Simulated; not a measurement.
# Na on Pd(100): the work function

The potential energy of an electron, averaged over planes parallel to the surface, for a clean slab of Pd(100) and one with Na on its upper face (PBEsol). Zero is each slab's Fermi level.

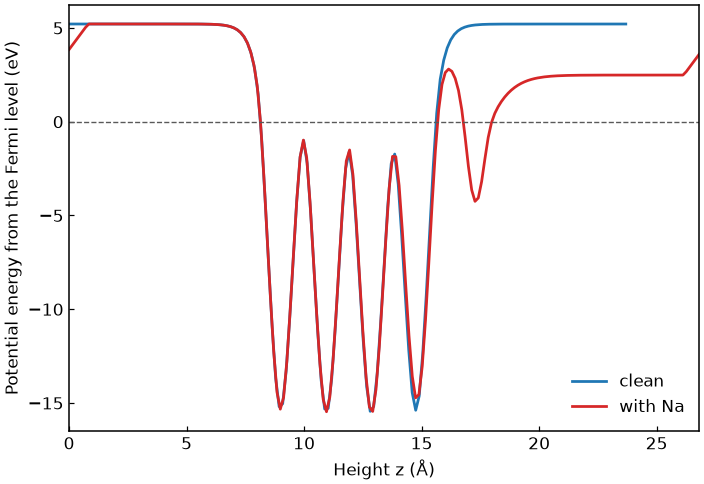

There is one Na atom to 15.1 Å² of surface. Na lowers the work function of the covered face from 5.21 to 2.49 eV; the bare lower face of the same slab stays at 5.21 eV. A drop means that the layer carries a dipole with its positive end outwards, of 0.23 e Å for each adsorbate. The slopes at the cell's edges are the counter-step of the dipole correction.

Values given without a source come from calculations.

Measured cost of the runs behind these results (PBEsol, cutoff 420 eV), all on 4 threads of Arm Neoverse V1, shared host:

| run | formula | atoms | k-mesh | wall time |
| --- | --- | --- | --- | --- |
| relaxation of atoms | Pd | 4 | 11×11×1 | 17 s |
| relaxation of atoms and DOS | NaPd8 | 18 | 6×6×1 | 6.2 min |
